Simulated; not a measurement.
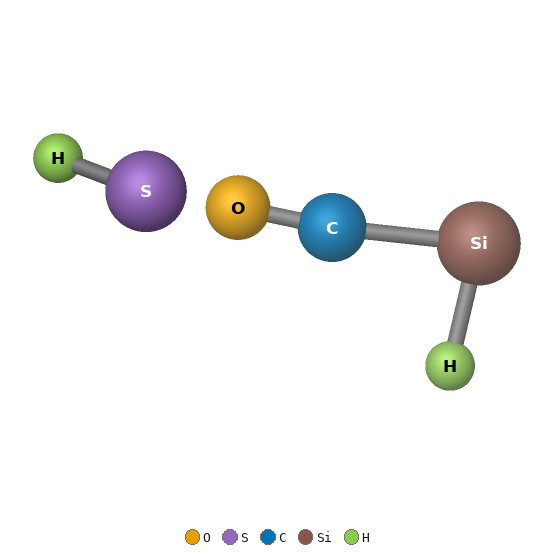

The geometry was computed by an optimisation with PBE0-D4/def2-TZVP. No frequency run is at hand to confirm it as a minimum. Level of theory: RKS PBE0-D4/def2-TZVPP.

Predict the main results.

The species is CH2OSSi.
- HOMO energy (Kohn–Sham orbital): −6.53 eV
- LUMO energy (Kohn–Sham orbital): −4.24 eV
- HOMO–LUMO gap: 2.29 eV

Run time: the PBE0-D4/def2-TZVPP run behind this (6 atoms in its input) took 2.2 s of wall time on 2 threads of Arm Neoverse V2. The host was shared, so the time is rough. The program was a development build.
